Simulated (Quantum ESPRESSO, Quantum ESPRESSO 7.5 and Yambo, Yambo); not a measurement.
# Excitons of Te2W (2H monolayer) on ever denser meshes

Wanted: excitons and ε₂ of Te2W (2H monolayer), with cost.

Method: PBE and many-body steps on it, plane waves, in Quantum ESPRESSO 7.5 and Yambo 5.3.0.

### 1. The starting structure

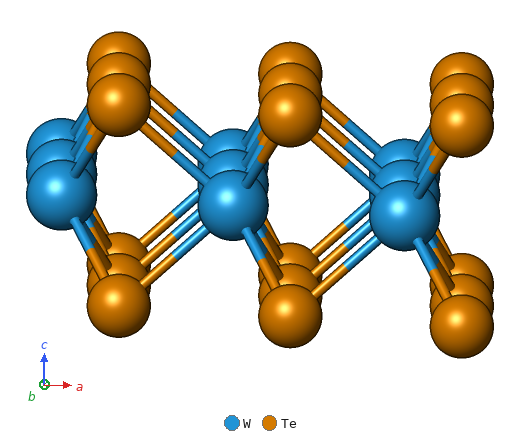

Start, viewed nearly edge on; tungsten blue, tellurium orange. 3×3×1 cells are drawn.

The cell holds 3 atoms: 1 W and 2 Te. Its edges and angles: a = 3.563 Å, b = 3.563 Å, c = 17.000 Å, α = 90.0°, β = 90.0°, γ = 120.0°. Vacuum lies along c.

The structure was relaxed with PBE. The runs that relaxed it are not among those shown. Spin-orbit coupling is left out unless a step names it.

### 2. Empty states on the mesh, 6×6×1 mesh, 118 bands

This step: Quantum ESPRESSO 7.5; DFT, PBE, plane waves, norm-conserving pseudopotentials.

The sums over transitions need many empty states on a uniform mesh; this step solves for them.

Input file pw.in:

```
&control
  calculation = 'nscf'
  prefix = 'x'
  outdir = 'o'
  pseudo_dir = 'pseudo'
/
&system
  ibrav = 0
  nat = 3
  ntyp = 2
  ecutwfc = 88.0
  nbnd = 118
  force_symmorphic = .true.
/
&electrons
  conv_thr = 1e-9
  electron_maxstep = 80
  diago_full_acc = .true.
  diago_thr_init = 5e-6
/
ATOMIC_SPECIES
  W 183.84 W.upf
  Te 127.6 Te.upf
CELL_PARAMETERS angstrom
  3.5629589820 0.0000000000 0.0000000000
  -1.7814794910 3.0856129910 0.0000000000
  0.0000000000 0.0000000000 17.0000000000
ATOMIC_POSITIONS crystal
  W 0.3333333333 0.6666666667 0.5000000000
  Te 0.6666666667 0.3333333333 0.6068404157
  Te 0.6666666667 0.3333333333 0.3931595843
K_POINTS automatic
  6 6 1 0 0 0
```

Run with:

```bash
$ OMP_NUM_THREADS=1 mpirun -n 8 pw.x -nk 4 -in pw.in > pw.out
```

What it wrote:

```text
Program PWSCF v.7.5 starts

     This program is part of the open-source Quantum ESPRESSO suite
     for quantum simulation of materials; please cite
         "P. Giannozzi et al., J. Phys.:Condens. Matter 21 395502 (2009);
         "P. Giannozzi et al., J. Phys.:Condens. Matter 29 465901 (2017);
         "P. Giannozzi et al., J. Chem. Phys. 152 154105 (2020);
     in publications or presentations arising from this work. More details at

     Atomic positions and unit cell read from directory:
     o/x.save/

     Message from routine setup:
[...]
22.8978  22.9886  23.3500  23.4486  24.0160  24.5018  24.7983  25.0309
     [... 3 further rows ...]
    32.3892  32.6464  32.6855  32.7459  33.2133  33.2907  33.8142  34.0218
    34.3047  34.3786  34.6978  34.9526  35.3152  35.3770

          k = 0.0000-0.5774 0.0000 ( 17584 PWs)   bands (ev):

     [... further k-points ...]

     highest occupied, lowest unoccupied level (ev):     2.9054    3.9582

     XML data file, pseudopotentials, collected wavefunctions

=------------------------------------------------------------------------------=
   JOB DONE.
=------------------------------------------------------------------------------=
```

Elapsed: 34 s, on 8 MPI ranks of Arm Neoverse V1, shared host; peak memory 1.2 GiB.

Numbers from this step:

* gap: 1.053 eV
* k of the valence top: 0.3333, 0.3333, 0
* k of the conduction bottom: 0.3333, 0.3333, 0
* least direct gap: 1.053 eV
* k points computed: 7
* lowest point of the top converged band, above the valence top: 31.82 eV

On this mesh the gap is 1.053 eV.

The density comes from a self-consistent run that is not shown.

### 3. Conversion and set-up

This step: Yambo 5.3.0; conversion and set-up on PBE, plane waves, norm-conserving pseudopotentials.

The states are converted to the many-body program's format and the q mesh is built.

Run with:

```bash
$ (cd o/x.save; p2y > p2y.log; mv SAVE ../..); yambo > setup.log
```

What it wrote:

```text
 Yambo, version 5.3.0

 [02] CORE Variables Setup
 =========================

  [02.01] Unit cells
  ==================

  Cell kind             :  HCP
  Atoms in the cell     :  W  Te
  number of W  atoms    :  1
  number of Te atoms    :  2

  List of atomic masses
  Mass of W     :  183.8400
  Mass of Te    :  127.6000

  List of atomic coordinates    : [cc]
  W1       : -0.33665E-09   3.8873       16.063      order 1
  Te1       :   3.36651   1.94365  19.49496  order 2
  Te2       :   3.36651   1.94365  12.63039  order 3

[...]
BZ  Q-points                                      :   36

 K/Q-points units:
 rlu = crystal or reduced units; cc = cartesian coordinates; iku = interal k-units

 Q [1]          [rlu]:  0.000000  0.000000  0.000000
 Q [2]          [rlu]:  0.59066E-17  0.16667       0.0000
 Q [3]          [rlu]:  0.11813E-16  0.33333       0.0000
 Q [4]          [rlu]: -0.17720E-16 -0.50000       0.0000
 Q [5]          [rlu]:  0.166667  0.166667  0.000000
 Q [6]          [rlu]:  0.166667  0.333333  0.000000
 Q [7]          [rlu]:  0.333333  0.333333  0.000000

  [03.01] X indexes
  =================

   [03.01.01] Sigma indexes
   ========================

 [06] Game Over & Game summary
```

### 4. Screening and self-energy, 6×6×1 mesh, 118 bands, screening to 108.8 eV

G0W0 replaces the xc potential by the self-energy, built once from these orbitals. Only a window of levels is corrected, while the sums run over the empty bands that the input names.

This step: G0W0 on PBE, plane waves, norm-conserving pseudopotentials.

Input file gw1.in:

```
HF_and_locXC
gw0
dyson
ppa
em1d
rim_cut
rim_w
RandQpts= 3000000
RandGvec= 100 RL
CUTGeo= "slab z"
RandGvecW= 9 RL
EXXRLvcs= 88 Ry
VXCRLvcs= 352 Ry
Chimod= "HARTREE"
% BndsRnXp
 1 | 118 |
%
NGsBlkXp= 8 Ry
% LongDrXp
 1 | 1 | 0 |
%
% GbndRnge
 1 | 118 |
%
DysSolver= "n"
ExtendOut
PPAPntXp= 27.21138 eV
% QPkrange
 7 | 7 | 30 | 33 |
 1 | 1 | 30 | 33 |
%
```

Run with:

```bash
$ OMP_NUM_THREADS=2 mpirun -n 4 yambo -F gw1.in -J gw1 -C gw1 > gw1.log
```

What it wrote:

```text
 Yambo, version 5.3.0

 [02] CORE Variables Setup
 =========================

  [... cell, symmetries and grids as in the set-up ...]

  [02.05] Energies & Occupations
  ==============================

  [X] === General ===
  [X] Electronic Temperature                        :  0.000000  0.000000 [eV K]
  [X] Bosonic    Temperature                        :  0.000000  0.000000 [eV K]
  [X] Finite Temperature mode                       : no
  [X] El. density                                   :  0.33173E+24 [cm-3]
[...]
QP @ state[ 1 ] b range                          :   30   33
  QP @ state[ 2 ] K range                          :   7   7
  QP @ state[ 2 ] b range                          :   30   33
  GF energies kind                                 : Perdew, Burke & Ernzerhof(X)+Perdew, Burke & Ernzerhof(C)
  GF WF`s kind                                     : Perdew, Burke & Ernzerhof(X)+Perdew, Burke & Ernzerhof(C)
  Xs energies kind                                 : Perdew, Burke & Ernzerhof(X)+Perdew, Burke & Ernzerhof(C)
  Xs WF`s kind                                     : Perdew, Burke & Ernzerhof(X)+Perdew, Burke & Ernzerhof(C)

 [14] Game Over & Game summary
```

Numbers from this step:

| Quantity | Value |
| --- | --- |
| G0W0 gap on the points computed | 1.762 eV |
| starting gap on the mesh | 1.053 eV |
| k of the valence top | 0.3333, 0.3333, 0 |
| k of the conduction bottom | 0.3333, 0.3333, 0 |
| least direct G0W0 gap on the computed points | 1.762 eV |

The gap on the mesh goes from 1.05 eV to 1.76 eV, a correction of +0.71 eV.

The gap opens by 0.709 eV; the next steps shift the empty bands rigidly by 0.709 eV. The exciton steps add spin-orbit coupling, which this shift does not hold.

### 5. Empty states on the mesh, 6×6×1 mesh, 106 bands

This step: Quantum ESPRESSO 7.5; DFT, PBE with spin-orbit coupling, plane waves, norm-conserving pseudopotentials.

Edit pw.in of step 2 so:

```diff
@@ -11,4 +11,6 @@
   ecutwfc = 88.0
-  nbnd = 118
+  nbnd = 106
   force_symmorphic = .true.
+  noncolin = .true.
+  lspinorb = .true.
 /
```

Run with:

```bash
$ OMP_NUM_THREADS=1 mpirun -n 8 pw.x -nk 4 -in pw.in > pw.out
```

What it wrote:

```text
[banner, memory and clock lines left out]
Program PWSCF v.7.5 starts

     Atomic positions and unit cell read from directory:
     o/x.save/

     Message from routine setup:
     using ibrav=0 with symmetry is DISCOURAGED, use correct ibrav instead

     bravais-lattice index     =            0
     lattice parameter (alat)  =       6.7330  a.u.
     unit-cell volume          =    1261.2402 (a.u.)^3
     number of atoms/cell      =            3
     number of atomic types    =            2
     number of electrons       =        62.00
[...]
17.3742  17.3742

          k = 0.0000 0.3849 0.0000 ( 17580 PWs)   bands (ev):

  -156.2144-156.2144-156.2144-156.2144-113.0316-113.0316-113.0316-113.0316
  -103.3442-103.3442-103.3442-103.3442-103.3042-103.3042-103.3041-103.3041
[...]
12.7667  12.7667  13.5843  13.5843  14.3687  14.3687  14.6113  14.6113
    14.8890  14.8890  15.7903  15.7903  16.2419  16.2419  16.2918  16.2918
    16.4127  16.4127

          k = 0.0000-0.5774 0.0000 ( 17584 PWs)   bands (ev):

     [... further k-points ...]

     highest occupied, lowest unoccupied level (ev):     3.1938    3.9314

     XML data file, pseudopotentials, collected wavefunctions
```

The job ended after 37 s (8 MPI ranks; peak memory 2 GiB; 4.9 min of CPU time).

Numbers from this step:

```
gap                                                           : 0.7375 eV
k of the valence top                                          : 0.3333, 0.3333, 0
k of the conduction bottom                                    : 0.3333, 0.3333, 0
least direct gap                                              : 0.7375 eV
k points computed                                             : 7
lowest point of the top converged band, above the valence top : 12.03 eV
```

On this mesh the gap is 0.738 eV.

The density comes from a self-consistent run that is not shown, made with spin-orbit coupling and fully relativistic files.

### 6. Conversion and set-up

This step: Yambo 5.3.0; conversion and set-up on PBE with spin-orbit coupling, plane waves, norm-conserving pseudopotentials.

Run with:

```bash
$ (cd o/x.save; p2y > p2y.log; mv SAVE ../..); yambo > setup.log
```

What it wrote:

```text
 Yambo, version 5.3.0

 [02] CORE Variables Setup
 =========================

  [02.01] Unit cells
  ==================

  Cell kind             :  HCP
  Atoms in the cell     :  W  Te
  number of W  atoms    :  1
  number of Te atoms    :  2

  List of atomic masses
  Mass of W     :  183.8400
  Mass of Te    :  127.6000

  List of atomic coordinates    : [cc]
  W1       : -0.33665E-09   3.8873       16.063      order 1
  Te1       :   3.36651   1.94365  19.49496  order 2
  Te2       :   3.36651   1.94365  12.63039  order 3

[...]
BZ  Q-points                                      :   36

 K/Q-points units:
 rlu = crystal or reduced units; cc = cartesian coordinates; iku = interal k-units

 Q [1]          [rlu]:  0.000000  0.000000  0.000000
 Q [2]          [rlu]:  0.59066E-17  0.16667       0.0000
 Q [3]          [rlu]:  0.11813E-16  0.33333       0.0000
 Q [4]          [rlu]: -0.17720E-16 -0.50000       0.0000
 Q [5]          [rlu]:  0.166667  0.166667  0.000000
 Q [6]          [rlu]:  0.166667  0.333333  0.000000
 Q [7]          [rlu]:  0.333333  0.333333  0.000000

  [03.01] X indexes
  =================

   [03.01.01] Sigma indexes
   ========================

 [06] Game Over & Game summary
```

(Part 1 of 4 ends here.)

[Paths, hosts, dates, memory and timing lines, banners, echoed tables and standing remarks are left out of the program output.]

[Logs are printed without paths, hosts, clocks, repeated set-up lines and the standing remarks that a program may print on its own settings, such as how far it seeks lower states.]

[Runs of the session that timed out or met a known fault of the program may be left out.]

[Hosts, paths, dates, database ids (printed as entryN), source tags and the programs' standing remarks are cut or masked in the printed files.]
